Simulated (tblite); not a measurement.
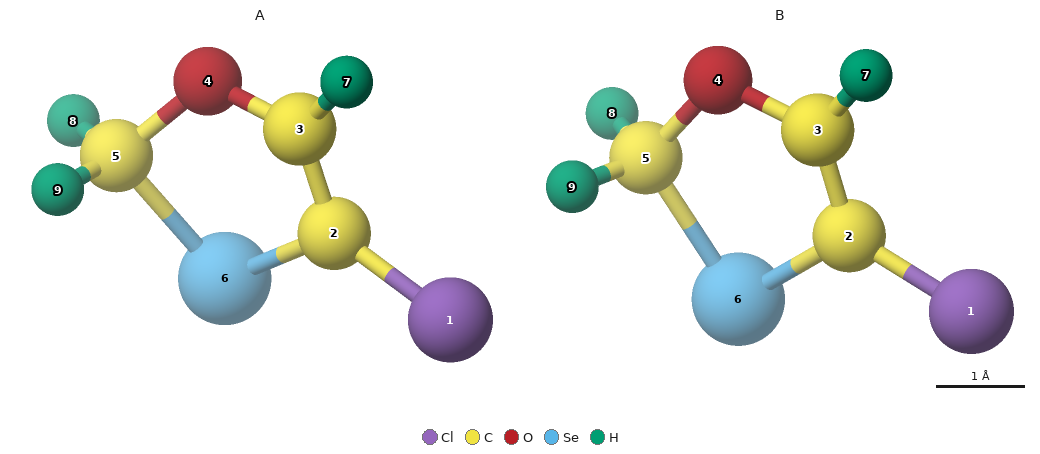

Two geometries of C3H3ClOSe, drawn at one scale. One is the start of a relaxation, the other its converged end. The picture is a ball-and-stick view, seen at a tilt.

The calculation used GFN2-xTB geometry optimisation, gas phase (tblite 0.8.0). 

**Which one is relaxed?**

Structure B is the relaxed one. The energy falls by 58.7 kJ/mol in 38 geometry steps. The atom that moves furthest after the best rigid fit is Se6 (0.29 Å). By element the largest moves are Se 0.29 Å, O 0.26 Å, H 0.23 Å, Cl 0.22 Å, C 0.11 Å. Near-neighbour distances that change, for instance: Cl1–C2 1.769 → 1.699 Å, C3–H7 1.112 → 1.076 Å, C2–Se6 1.957 → 1.928 Å, C2–C3 1.309 → 1.331 Å. Bond angles that change, for instance: O4–C5–Se6 94.4° → 109.4°, O4–C3–H7 122.4° → 114.2°, C3–C2–Se6 104.9° → 112.3°. Among other motions, torsion angles change about C3–O4 by about 25°, O4–C5 by about 20°. The run took 0.78 s on 1 thread of Intel(R) Xeon(R) Processor @ 2.50GHz (shared host).
